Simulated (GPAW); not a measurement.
# Eigenchannels: one Sb atom in a Pb chain

The transmission of one Sb atom in a Pb chain is taken apart here into eigenchannels, independent ways through the junction (PBE in GPAW, DZP basis). They are numbered by size at each energy, so that one number can stand for different waves at different energies. The atoms stand where they were built, without relaxation. Spin–orbit coupling is left out, which changes the bands of Pb strongly. Both spins are treated alike.

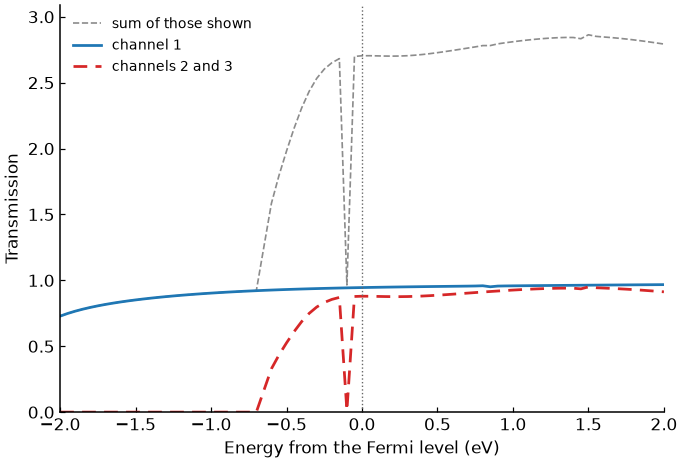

At the Fermi level channel 1, channel 2 and channel 3 pass 0.95, 0.88 and 0.88 of an electron wave for each spin. The leads are straight, evenly spaced chains, which a free chain of such atoms needn't be.

Unless a measurement is named, the values are calculated.

Measured cost: 42 s on 1 thread of Arm Neoverse V2, shared host (GPAW, transmission, PBE, LCAO, SbPb10, 11 atoms, k-mesh 1×1×3, basis dzp, transverse mesh 1×1).
